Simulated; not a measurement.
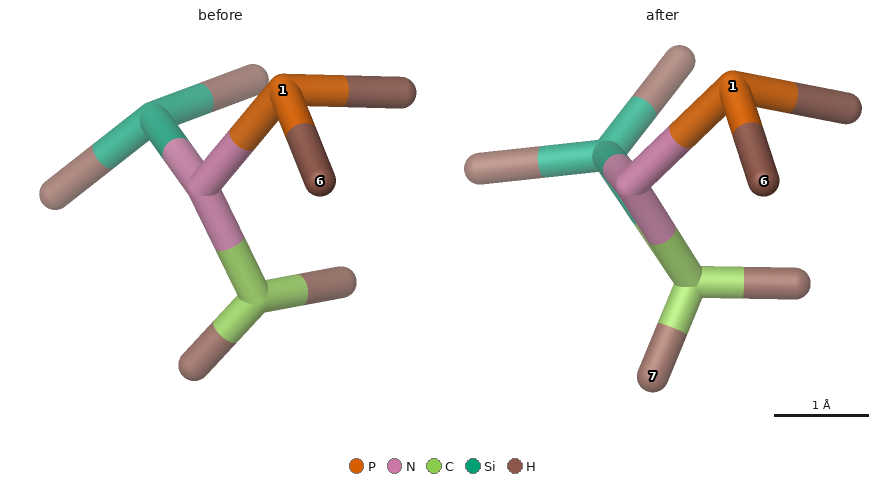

The structure of CH₆NPSi before (left) and after (right) a relaxation, at one scale.

Style: stick. Shown from a free direction.

The run prepares the start of a later molecular dynamics calculation, from a guessed geometry.

All numbers below come from an electronic-structure code, RKS PBE0/STO-3G. Set-up: no spin polarisation; force threshold 0.02 eV/Å; at most 40 steps.

### Summarise the run.

The Si atom moves most after the best rigid fit: 0.49 Å. Largest moves by element: Si 0.49 Å, C 0.36 Å, H 0.33 Å, N 0.17 Å, P 0.13 Å. Among the contacts that change: C–Si 2.388 → 1.821 Å, P–Si 2.763 → 3.107 Å, N–P 1.661 → 1.795 Å, C–N 1.416 → 1.532 Å. New bonds form, among them: C–Si (2.39 → 1.82 Å). Among the angles between lasting bonds that change: C–N–Si 101.0° → 66.2°, P–N–Si 111.9° → 120.6°, N–Si–H 114.6° → 120.7°. Over 9 accepted moves (11 points after the start) the energy falls by 325.0 kJ/mol. The largest force component goes from 4.6 to 0.014 eV/Å. The line search rejected the trial steps at points 7, 9 of the run, counted from 0. Cost: 25 s on 1 thread of Intel(R) Xeon(R) Platinum 8259CL CPU @ 2.50GHz (Skylake/Cascade Lake), with other jobs on the host, peak memory 0.15 GiB.

Limits of the set-up: STO-3G is a minimal basis, so the numbers are rough.
